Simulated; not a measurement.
# MgTl2S2: a trial structure relaxed, part 3 of 3

Aim: relax MgTl2S2 from this start, ThCr2Si2 type (I4/mmm, No. 139), and see where it ends.

DFT PBE, scalar-relativistic, plane waves, PAW.

### 4 The relaxation

input.yaml

```yaml
crystal:
  lattice:
    - [-2.1218944358, 2.1218944358, 7.3369382081]
    - [2.1218944358, -2.1218944358, 7.3369382081]
    - [2.1218944358, 2.1218944358, -7.3369382081]
  atoms:
    - { symbol: Mg, position: [0.0, 0.0, 0.0] }
    - { symbol: Tl, position: [0.25, 0.75, 0.5] }
    - { symbol: Tl, position: [0.75, 0.25, 0.5] }
    - { symbol: S, position: [0.5755973967, 0.5755973967, 0.0] }
    - { symbol: S, position: [0.4244026033, 0.4244026033, 0.0] }
basis:
  ecutwfc: 420
kpoints:
  mp_grid: { grid: [12, 12, 12] }
hamiltonian:
  xc: pbe
scf:
  occupations: { method: gaussian, width: 0.1 }
output:
  forces: true
  stress: true
  eigenvalues: true
relax:
  adjacent_minimum: "off"
  f_tol: 0.01
  max_steps: 80
  cell: { stress_tol: 0.05 }
```

On the command line:

```sh
dft run input.yaml --threads 1 --pin off --max-ram 2560MiB --backend cpu --events-out ev --progress --plain --runs-dir out
```

What it wrote:

```text
Warning: RAYON_NUM_THREADS=1 ignored (pool sized by the plan → 1); use --threads N
basis.fft_grid_basis auto: the FFT boxes are laid along the combinations [[1, 0, 1], [0, 1, 1], [0, 0, 1]] of the cell's own vectors, 4.244, 4.244 and 7.927 Å long. The dense box has 30×30×54 points. Along the cell's own vectors, as sized, it would have 54×54×54, 3.24 times as many. Of the 16 symmetry operations that the crystal satisfies within crystal.symmetry.tolerance (time reversal apart; of a slab, those that keep its plane) the dense box along the cell's own vectors carries 16, and the one as laid loses 12 of those. basis.fft_grid_basis: typed keeps the cell's own vectors: state it where this run's energies or levels are differenced outside the engine with another run's, or held beside a run that keeps those vectors.
Engine: dft, aarch64-unknown-linux-gnu
Pseudopotentials: kind: paw
Pseudopotential: Mg, paw, valence charge 10, recommended cutoff 420 eV (normal), Mg.paw
Pseudopotential: Tl, paw, valence charge 13, recommended cutoff 420 eV (normal), Tl.paw
Pseudopotential: S, paw, valence charge 6, recommended cutoff 420 eV (normal), S.paw
Functional definition: PBE
  parameter kappa = 0.804
  parameter beta = 0.06672455060314922
  exchange = pbe_x(kappa = kappa, mu = beta*pi^2/3)
  correlation = pbe_c(beta = beta)
Crystal: 5 atoms, lattice volume = 132.136 Å³
Basis set: ecut = 420 eV, 2553 PW (Γ), FFT grids on a1+a3, a2+a3, a3, exchange–correlation on 60×60×108 points (8 copies of the dense FFT grid, shifted against one another)
Bands: 29, of which v1, the nominal top of the filled ones, is band 24 counted from 1 (23 counted from 0)
Symmetry: 16 space group operations
Space group: I4/mmm (ITA 139), of the structure as read, at distance tolerance 5.1e-5 Å
k-points: 163 of 1728
Non-local potential: Mg, projectors of the file, l = 0: 3, l = 1: 2, l = 2: 1
Non-local potential: Tl, projectors of the file, l = 0: 2, l = 1: 2, l = 2: 2, l = 3: 1
Non-local potential: S, projectors of the file, l = 0: 2, l = 1: 2, l = 2: 2
PAW form: soft (Blöchl's): semilocal exchange-correlation on the pseudo side does not see the compensation charge
PAW one-centre angular grid: Mg, 110 points (default); XC on 64 Gauss nodes
PAW one-centre angular grid: Tl, 590 points (default); XC on 64 Gauss nodes
PAW one-centre angular grid: S, 110 points (default); XC on 64 Gauss nodes
Initial density: superposition of atomic densities (neutral atoms: chi_scale 0, normalization atom), corrected by the library's trained network
Initial wavefunctions: pseudopotential atomic-orbital guess
Functional: x = pbe(κ = 0.804, μ = 0.2195149727645171), c = pbe(β = 0.06672455060314922)
SCF iter   1: F=—  HF=-26616.262419 eV  |F-HF|=—  |Δ(HF+E_count)|=         —  Δρ=2.43e-3  dr2=1.54e-2  ethr=1.77e-3  ⟨swp⟩=6.2  Hψ=21897  notcnv=0
preconditioner: auto → Kerker (q_TF=auto, 2.305 Å⁻¹)  [metal: Δε(μ)=0.011 eV  Ē_g=10.750 eV  σ=0.100 eV  W_gap=0.06  n_scr=32 (ndim 8)  ℏωp=20.4 eV  f_vac=0.000  D(μ)=1.79/eV (n_scr^D=10)]
SCF iter   2: F=—  HF=-26616.260164 eV  |F-HF|=—  |Δ(HF+E_count)|=   2.26e-3  Δρ=1.39e-3  dr2=4.79e-3  ethr=3.20e-5  ⟨swp⟩=1.1  Hψ=6158  notcnv=0
SCF iter   3: F=—  HF=-26616.259514 eV  |F-HF|=—  |Δ(HF+E_count)|=   6.50e-4  Δρ=3.78e-4  dr2=3.96e-4  ethr=9.97e-6  ⟨swp⟩=2.0  Hψ=6393  notcnv=0
SCF iter   4: F=—  HF=-26616.259479 eV  |F-HF|=—  |Δ(HF+E_count)|=   3.52e-5  Δρ=1.20e-4  dr2=2.40e-5  ethr=8.25e-7  ⟨swp⟩=2.0  Hψ=8185  notcnv=0
SCF iter   5: F=—  HF=-26616.259477 eV  |F-HF|=—  |Δ(HF+E_count)|=   1.48e-6  Δρ=3.85e-5  dr2=3.30e-6  ethr=5.00e-8  ⟨swp⟩=2.0  Hψ=6784  notcnv=0
SCF iter   6: F=—  HF=-26616.259478 eV  |F-HF|=—  |Δ(HF+E_count)|=   6.87e-7  Δρ=1.35e-5  dr2=7.88e-7  ethr=6.88e-9  ⟨swp⟩=2.0  Hψ=8252  notcnv=0
SCF iter   7: F=-26616.259478 eV  HF=-26616.259478 eV  |F-HF|=2.79e-8  |Δ(HF+E_count)|=   1.09e-7  Δρ=3.97e-6  dr2=7.02e-8  ethr=2.08e-10  ⟨swp⟩=4.9  Hψ=19825  notcnv=0
SCF 1 converged in 7 iterations: F = -26616.259478 eV  dr2 = 7.02e-8
relax step   1: F+E_penalty+E_count = -26616.25947803 eV  Δ(F+E_penalty+E_count) = +0.000e0 eV  max|allowed force component| = 2.199e-2 eV/Å  Δτ_max = 0.0000 Å  P = -0.001 GPa  Ω = 132.136 Å³  (7 SCF iters, dr2 threshold 1.00e-7 eV, accepted)
Crystal: 5 atoms, lattice volume = 132.233 Å³
Initial density: handed on by an earlier stage of this run
Initial wavefunctions: those handed on with the density
iter 1 solved again at ethr=1.41e-7 eV; its pass at ethr=3.10e-3 eV (dr2=6.75e-5 eV) is discarded
SCF iter   1: F=—  HF=-26616.259876 eV  |F-HF|=—  |Δ(HF+E_count)|=         —  Δρ=2.21e-4  dr2=6.67e-5  ethr=1.41e-7  ⟨swp⟩=3.1  Hψ=24683  notcnv=0
preconditioner: auto → Kerker (q_TF=auto, 2.304 Å⁻¹)  [metal: Δε(μ)=0.000 eV  Ē_g=10.745 eV  σ=0.100 eV  W_gap=0.00  n_scr=32 (ndim 8)  ℏωp=20.4 eV  f_vac=0.000  D(μ)=1.70/eV (n_scr^D=2)]
SCF iter   2: F=—  HF=-26616.259881 eV  |F-HF|=—  |Δ(HF+E_count)|=   5.70e-6  Δρ=1.26e-4  dr2=2.87e-5  ethr=1.39e-7  ⟨swp⟩=1.0  Hψ=4727  notcnv=0
SCF iter   3: F=—  HF=-26616.259874 eV  |F-HF|=—  |Δ(HF+E_count)|=   7.32e-6  Δρ=1.88e-5  dr2=1.52e-6  ethr=5.98e-8  ⟨swp⟩=2.2  Hψ=6867  notcnv=0
SCF iter   4: F=—  HF=-26616.259874 eV  |F-HF|=—  |Δ(HF+E_count)|=   2.45e-7  Δρ=5.93e-6  dr2=6.69e-8  ethr=3.16e-9  ⟨swp⟩=2.3  Hψ=6213  notcnv=0
SCF iter   5: F=-26616.259874 eV  HF=-26616.259874 eV  |F-HF|=1.41e-9  |Δ(HF+E_count)|=   4.99e-9  Δρ=1.90e-6  dr2=6.81e-9  ethr=9.43e-11  ⟨swp⟩=4.1  Hψ=16833  notcnv=0
SCF 2 converged in 5 iterations: F = -26616.259874 eV  dr2 = 6.81e-9
relax step   2: F+E_penalty+E_count = -26616.25987374 eV  Δ(F+E_penalty+E_count) = -3.957e-4 eV  max|allowed force component| = 3.082e-3 eV/Å  Δτ_max = 0.0031 Å  P = -0.013 GPa  Ω = 132.233 Å³  energy of the carried Pulay correction = -1.336e-5 eV  (5 SCF iters, dr2 threshold 4.53e-8 eV, accepted)
Crystal: 5 atoms, lattice volume = 132.046 Å³
Basis set: ecut = 420 eV, 2557 PW (Γ), FFT grids on a1+a3, a2+a3, a3, exchange–correlation on 60×60×108 points (8 copies of the dense FFT grid, shifted against one another)
iter 1 solved again at ethr=5.53e-7 eV; its pass at ethr=3.10e-3 eV (dr2=2.65e-4 eV) is discarded
SCF iter   1: F=—  HF=-26616.260134 eV  |F-HF|=—  |Δ(HF+E_count)|=         —  Δρ=3.24e-4  dr2=2.88e-4  ethr=5.53e-7  ⟨swp⟩=2.6  Hψ=23330  notcnv=0
preconditioner: auto → Kerker (q_TF=auto, 2.305 Å⁻¹)  [metal: Δε(μ)=0.004 eV  Ē_g=10.755 eV  σ=0.100 eV  W_gap=0.02  n_scr=32 (ndim 8)  ℏωp=20.4 eV  f_vac=0.000  D(μ)=1.64/eV (n_scr^D=2)]
SCF iter   2: F=—  HF=-26616.260103 eV  |F-HF|=—  |Δ(HF+E_count)|=   3.12e-5  Δρ=1.94e-4  dr2=1.40e-4  ethr=5.53e-7  ⟨swp⟩=1.0  Hψ=4727  notcnv=0
SCF iter   3: F=—  HF=-26616.260076 eV  |F-HF|=—  |Δ(HF+E_count)|=   2.68e-5  Δρ=3.38e-5  dr2=4.96e-6  ethr=2.91e-7  ⟨swp⟩=1.5  Hψ=4827  notcnv=0
SCF iter   4: F=—  HF=-26616.260108 eV  |F-HF|=—  |Δ(HF+E_count)|=   3.15e-5  Δρ=1.29e-5  dr2=4.25e-7  ethr=1.03e-8  ⟨swp⟩=2.1  Hψ=6772  notcnv=0
SCF iter   5: F=—  HF=-26616.260108 eV  |F-HF|=—  |Δ(HF+E_count)|=   4.94e-9  Δρ=4.92e-6  dr2=4.13e-8  ethr=8.86e-10  ⟨swp⟩=2.2  Hψ=7371  notcnv=0
SCF iter   6: F=-26616.260108 eV  HF=-26616.260108 eV  |F-HF|=6.00e-10  |Δ(HF+E_count)|=   1.92e-8  Δρ=1.37e-6  dr2=4.65e-9  ethr=3.61e-11  ⟨swp⟩=4.0  Hψ=16570  notcnv=0
SCF 3 converged in 6 iterations: F = -26616.260108 eV  dr2 = 4.65e-9
relax step   3: F+E_penalty+E_count = -26616.26010787 eV  Δ(F+E_penalty+E_count) = -2.341e-4 eV  max|allowed force component| = 2.037e-2 eV/Å  Δτ_max = 0.0034 Å  P = +0.054 GPa  Ω = 132.046 Å³  energy of the carried Pulay correction = +1.257e-5 eV  (6 SCF iters, dr2 threshold 1.73e-8 eV, accepted)
Crystal: 5 atoms, lattice volume = 132.271 Å³
Basis set: ecut = 420 eV, 2569 PW (Γ), FFT grids on a1+a3, a2+a3, a3, exchange–correlation on 60×60×108 points (8 copies of the dense FFT grid, shifted against one another)
iter 1 solved again at ethr=1.00e-7 eV; its pass at ethr=3.10e-3 eV (dr2=4.80e-5 eV) is discarded
SCF iter   1: F=—  HF=-26616.260081 eV  |F-HF|=—  |Δ(HF+E_count)|=         —  Δρ=7.47e-5  dr2=4.73e-5  ethr=1.00e-7  ⟨swp⟩=2.1  Hψ=21758  notcnv=0
preconditioner: auto → Kerker (q_TF=auto, 2.304 Å⁻¹)  [metal: Δε(μ)=0.002 eV  Ē_g=10.747 eV  σ=0.100 eV  W_gap=0.01  n_scr=32 (ndim 8)  ℏωp=20.4 eV  f_vac=0.000  D(μ)=1.65/eV (n_scr^D=2)]
SCF iter   2: F=—  HF=-26616.260115 eV  |F-HF|=—  |Δ(HF+E_count)|=   3.37e-5  Δρ=4.17e-5  dr2=1.90e-5  ethr=9.85e-8  ⟨swp⟩=1.0  Hψ=4727  notcnv=0
SCF iter   3: F=—  HF=-26616.260104 eV  |F-HF|=—  |Δ(HF+E_count)|=   1.03e-5  Δρ=1.23e-5  dr2=1.66e-6  ethr=3.96e-8  ⟨swp⟩=1.6  Hψ=4880  notcnv=0
SCF iter   4: F=—  HF=-26616.260104 eV  |F-HF|=—  |Δ(HF+E_count)|=   3.12e-7  Δρ=4.86e-6  dr2=4.90e-8  ethr=3.45e-9  ⟨swp⟩=1.8  Hψ=5162  notcnv=0
SCF iter   5: F=-26616.260104 eV  HF=-26616.260104 eV  |F-HF|=1.56e-9  |Δ(HF+E_count)|=   1.19e-8  Δρ=1.49e-6  dr2=4.75e-9  ethr=5.40e-11  ⟨swp⟩=4.0  Hψ=16554  notcnv=0
SCF 4 converged in 5 iterations: F = -26616.260104 eV  dr2 = 4.75e-9
relax step   4: F+E_penalty+E_count = -26616.26010403 eV  Δ(F+E_penalty+E_count) = +3.834e-6 eV  max|allowed force component| = 1.452e-2 eV/Å  Δτ_max = 0.0002 Å  P = -0.011 GPa  Ω = 132.271 Å³  energy of the carried Pulay correction = -1.865e-5 eV  (5 SCF iters, dr2 threshold 2.59e-8 eV, accepted)
Crystal: 5 atoms, lattice volume = 132.180 Å³
iter 1 solved again at ethr=9.95e-9 eV; its pass at ethr=3.10e-3 eV (dr2=4.77e-6 eV) is discarded
SCF iter   1: F=—  HF=-26616.260116 eV  |F-HF|=—  |Δ(HF+E_count)|=         —  Δρ=5.49e-5  dr2=3.55e-6  ethr=9.95e-9  ⟨swp⟩=2.7  Hψ=22794  notcnv=0
preconditioner: auto → Kerker (q_TF=auto, 2.304 Å⁻¹)  [metal: Δε(μ)=0.010 eV  Ē_g=10.748 eV  σ=0.100 eV  W_gap=0.05  n_scr=32 (ndim 8)  ℏωp=20.4 eV  f_vac=0.000  D(μ)=1.64/eV (n_scr^D=2)]
SCF iter   2: F=—  HF=-26616.260144 eV  |F-HF|=—  |Δ(HF+E_count)|=   2.73e-5  Δρ=3.22e-5  dr2=1.70e-6  ethr=7.40e-9  ⟨swp⟩=1.0  Hψ=4727  notcnv=0
SCF iter   3: F=—  HF=-26616.260143 eV  |F-HF|=—  |Δ(HF+E_count)|=   2.21e-7  Δρ=6.90e-6  dr2=1.65e-7  ethr=3.55e-9  ⟨swp⟩=1.4  Hψ=4930  notcnv=0
SCF iter   4: F=—  HF=-26616.260143 eV  |F-HF|=—  |Δ(HF+E_count)|=   2.70e-8  Δρ=2.96e-6  dr2=1.78e-8  ethr=3.45e-10  ⟨swp⟩=2.6  Hψ=7898  notcnv=0
SCF iter   5: F=-26616.260143 eV  HF=-26616.260143 eV  |F-HF|=2.58e-10  |Δ(HF+E_count)|=  8.00e-10  Δρ=8.65e-7  dr2=1.89e-9  ethr=2.75e-11  ⟨swp⟩=4.0  Hψ=16020  notcnv=0
SCF 5 converged in 5 iterations: F = -26616.260143 eV  dr2 = 1.89e-9
relax step   5: F+E_penalty+E_count = -26616.26014328 eV  Δ(F+E_penalty+E_count) = -3.924e-5 eV  max|allowed force component| = 3.973e-4 eV/Å  Δτ_max = 0.0013 Å  P = -0.000 GPa  Ω = 132.180 Å³  energy of the carried Pulay correction = -6.077e-6 eV  (5 SCF iters, dr2 threshold 1.32e-8 eV, accepted)
Initial wavefunctions: pseudopotential atomic-orbital guess (no wavefunctions were taken with the density)
iter 1 solved again at ethr=1.05e-8 eV; its pass at ethr=3.10e-3 eV (dr2=5.03e-6 eV) is discarded
SCF iter   1: F=—  HF=-26616.260124 eV  |F-HF|=—  |Δ(HF+E_count)|=         —  Δρ=1.22e-5  dr2=1.45e-8  ethr=1.05e-8  ⟨swp⟩=3.4  Hψ=35870  notcnv=0
SCF iter   2: F=—  HF=-26616.260154 eV  |F-HF|=—  |Δ(HF+E_count)|=   2.95e-5  Δρ=6.26e-6  dr2=4.42e-9  ethr=3.02e-11  ⟨swp⟩=2.1  Hψ=8696  notcnv=0
SCF iter   3: F=—  HF=-26616.260154 eV  |F-HF|=—  |Δ(HF+E_count)|=   5.36e-7  Δρ=8.54e-7  dr2=6.79e-10  ethr=9.22e-12  ⟨swp⟩=2.0  Hψ=7552  notcnv=0
SCF iter   4: F=—  HF=-26616.260154 eV  |F-HF|=—  |Δ(HF+E_count)|=   5.83e-9  Δρ=2.76e-7  dr2=2.62e-10  ethr=1.41e-12  ⟨swp⟩=2.2  Hψ=8525  notcnv=0
SCF iter   5: F=-26616.260154 eV  HF=-26616.260154 eV  |F-HF|=3.27e-11  |Δ(HF+E_count)|=  2.69e-10  Δρ=8.32e-8  dr2=1.48e-11  ethr=1.00e-12  ⟨swp⟩=3.1  Hψ=17342  notcnv=0
SCF 6 converged in 5 iterations: F = -26616.260154 eV  dr2 = 1.48e-11
relax step   6: F+E_penalty+E_count = -26616.26015411 eV  Δ(F+E_penalty+E_count) = -1.084e-5 eV  max|allowed force component| = 3.840e-4 eV/Å  Δτ_max = 0.0000 Å  P = -0.000 GPa  Ω = 132.180 Å³  stress off target by 9.06e-4 GPa  SCF on the basis re-selected at this cell (its energy is not comparable with the rows above)  (5 SCF iters)
basis re-selected at this cell: Δ(F+E_penalty+E_count) = -1.084e-5 eV, ΔP = -0.000 GPa vs the last step (what re-selecting the basis moved, of the pressure what is left beyond the Pulay correction that the steps carried, after the strain that the cell walked since its last selection, with what the two solves' SCF thresholds leave and, on support functions, any second-order correction that the steps lacked; it is no measure of the basis error at this ecutwfc). This SCF's stress stands 9.06e-4 GPa from its target on what of the cell is left free (relax.cell.stress_tol is 5.00e-2 GPa) and its largest allowed force component is 3.84e-4 eV/Å (relax.f_tol is 1.00e-2 eV/Å): within both
SCF converged after 5 iterations
Free energy (F): -26616.260154 eV
Harris-Foulkes:  -26616.260154 eV  (|F-HF|=3.27e-11)
Internal energy: -26616.251944 eV  (E = F + TS)
E sigma→0 (E₀):  -26616.256049 eV
Entropy (-TS):   -0.008210 eV (-1.642 meV/atom)
Fermi energy:    7.371256 eV
--- Per-component energies (eV) ---
  E_band       = -415.952288
  E_kinetic    = 951.800170
  E_local      = -4081.873821  (includes V_loc(G=0)·N_el)
  E_nonlocal   = 788.269970
  E_hartree    = 1502.742648
  E_xc         = -682.746228
  E_vxc        = -493.920297  (∫ρ·V_xc dr)
  E_paw        = -21822.061597  (= ΣΔE_a)
  E_vpaw       = -585.713685  (= ΣTr[D̂ρ^β])
  E_aug_tail   = 0.000065  (compensation charges beyond the density's cutoff)
  E_ewald      = -3272.383151
  E_smearing   = -0.008210  (= −TS)
  E_closure    = 0.000000  (closes the sum)
  Σ components = -26616.260154   (vs F -26616.260154, Δ=0.00e0)
--- Forces (eV/Å), atoms counted from 1 ---
  atom   1  Mg     0.00000000     0.00000000    -0.00000000
  atom   2  Tl    -0.00000000    -0.00000000     0.00000000
  atom   3  Tl     0.00000000     0.00000000     0.00000000
  atom   4  S      0.00000000    -0.00000000     0.00038397
  atom   5  S      0.00000000     0.00000000    -0.00038397
  max |Σ_I F_I| component: 1.04e-17 eV/Å
--- Stress (GPa, compression-positive) ---
       -0.000643       0.000000      -0.000000
        0.000000      -0.000643      -0.000000
        0.000000       0.000000       0.000906
  P = ⅓ Tr σ = -0.0001 GPa (-0.001 kbar)
--- Band table (eV; the first three rows and the last of 163) ---
  k-point 0: bands = ["-70.3377", "-37.1014", "-37.0885", "-37.0885", "-7.3132", "-5.3572", "-5.0763", "-4.9353", "-4.5504", "-4.5504", "-4.1171", "-4.0421", "-4.0421", "-3.9821", "-3.8287", "-3.3757", "-1.8264", "3.2521", "3.8308", "3.8308", "5.6763", "5.6763", "6.0251", "6.1609", "6.1943", "8.6117", "8.6117", "8.9207", "10.3406"]
  k-point 1: bands = ["-70.3377", "-37.1014", "-37.0885", "-37.0885", "-7.2936", "-5.3107", "-5.0331", "-4.8819", "-4.5575", "-4.5153", "-4.2145", "-4.0384", "-4.0045", "-3.9661", "-3.8605", "-3.4648", "-1.7357", "3.2014", "3.6454", "3.7181", "4.7312", "5.3605", "6.4006", "6.4152", "6.6084", "8.2708", "9.3238", "9.4834", "10.4993"]
  k-point 2: bands = ["-70.3377", "-37.1014", "-37.0885", "-37.0885", "-7.2410", "-5.2191", "-4.9129", "-4.7061", "-4.5761", "-4.4176", "-4.3622", "-4.1019", "-4.0282", "-3.9461", "-3.8746", "-3.6714", "-1.4452", "2.9896", "3.4357", "3.4490", "3.6801", "4.9386", "6.4112", "6.5433", "7.4655", "7.9779", "9.9883", "10.8194", "11.2980"]
  k-point 162: bands = ["-70.3377", "-37.1014", "-37.0885", "-37.0885", "-7.2820", "-5.3572", "-5.0145", "-4.9357", "-4.5499", "-4.5499", "-4.4849", "-4.0422", "-4.0422", "-3.9824", "-3.8287", "-3.3757", "-1.0010", "1.8581", "3.7154", "3.7154", "5.8102", "5.9974", "6.1153", "6.1153", "8.0471", "8.0471", "8.9079", "9.1787", "10.4752"]
--- Relaxed structure (5 steps of the walk, 5 accepted, 1 SCFs on fresh bases) ---
  F+E_penalty+E_count = -26616.26015411 eV   max|allowed force component| = 3.840e-4 eV/Å   (the final SCF, on the basis selected at the relaxed cell)
  cell:  # Å, volume = 132.1802 Å³
    - [-2.115246459158105, 2.115246459158105, 7.385575201204136]
    - [2.115246459158105, -2.115246459158105, 7.385575201204136]
    - [2.115246459158105, 2.115246459158105, -7.385575201204136]
  atoms:
    - { symbol: Mg, position: [2.8076890785971497e-20, 2.8076890785971894e-20, 2.626501904402875e-34] }
    - { symbol: Tl, position: [0.25, 0.75, 0.5] }
    - { symbol: Tl, position: [0.75, 0.25, 0.5] }
    - { symbol: S, position: [0.5752354364372712, 0.5752354364372712, -5.174691373859195e-35] }
    - { symbol: S, position: [0.4247645635627289, 0.4247645635627289, -3.696703843125426e-34] }
```

Wall time 3.2 min (1 thread of Arm Neoverse V1, shared host); peak memory 0.7 GiB.

Relaxation path:

```
step  energy from step 1 (eV/cell)  largest force component (eV/Å)  pressure (GPa)  volume (Å³)
   1                        0.0000                          0.0220            0.00       132.14
   2                       -0.0004                          0.0031           -0.01       132.23
   3                       -0.0006                          0.0204            0.05       132.05
   4                       -0.0006                          0.0145           -0.01       132.27
   5                       -0.0007                          0.0004            0.00       132.18
   6                       -0.0007                          0.0004            0.00       132.18
```

Step 1 is the start. Step 6 repeats the geometry before it on a plane-wave basis chosen anew for that cell, so its energy need not be comparable with the rows above.

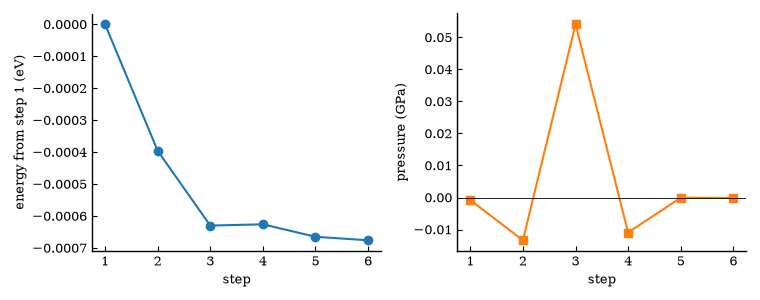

Energy and pressure along the relaxation.

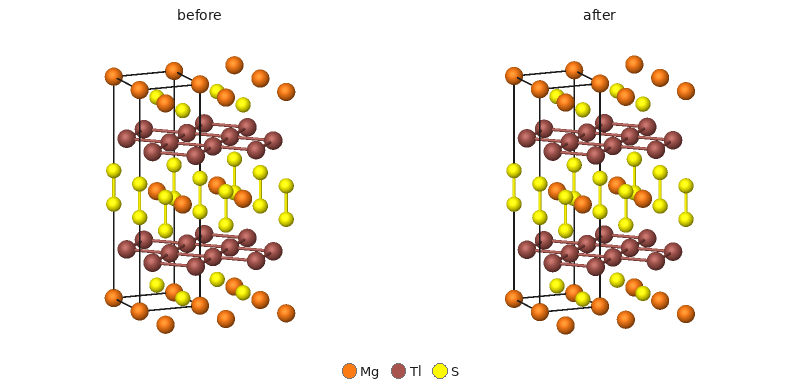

The structure before (left) and after (right) the relaxation, drawn at the same scale. The change is too small to see at this scale.

Lengths and angles in the start's conventional setting:

|  | before | after | change |
| --- | --- | --- | --- |
| a (Å) | 4.244 | 4.230 | -0.3 % |
| b (Å) | 4.244 | 4.230 | -0.3 % |
| c (Å) | 14.674 | 14.771 | +0.7 % |
| volume (Å³/atom) | 26.43 | 26.44 | 0.0 % |
| shortest distance (Å) | 2.219 | 2.223 | +0.2 % |
| space group (0.01 Å) | I4/mmm | I4/mmm | same |

Forces and stress were held to the start's 16 operations: a distortion of lower symmetry was not tested.

### 5 Results

What follows sums up all 3 parts. Changes of volume or cell count from the first structure of part 1.

Formation energies count from the elements, computed with the same settings in runs not shown here.

| quantity | value |
| --- | --- |
| cell (conventional) | a = 4.230 Å, b = 4.230 Å, c = 14.771 Å, α = 90.00°, β = 90.00°, γ = 90.00° |
| space group | I4/mmm (No. 139) |
| volume | 26.44 Å³/atom |
| gap on the mesh | none (metal) |
| formation energy from the elements | -0.007 eV/atom |

In words: The space group stayed I4/mmm, and from the first guess the volume went from 23.30 to 26.44 Å³/atom. Its formation energy is near zero. The runs treat Tl without spin-orbit coupling.
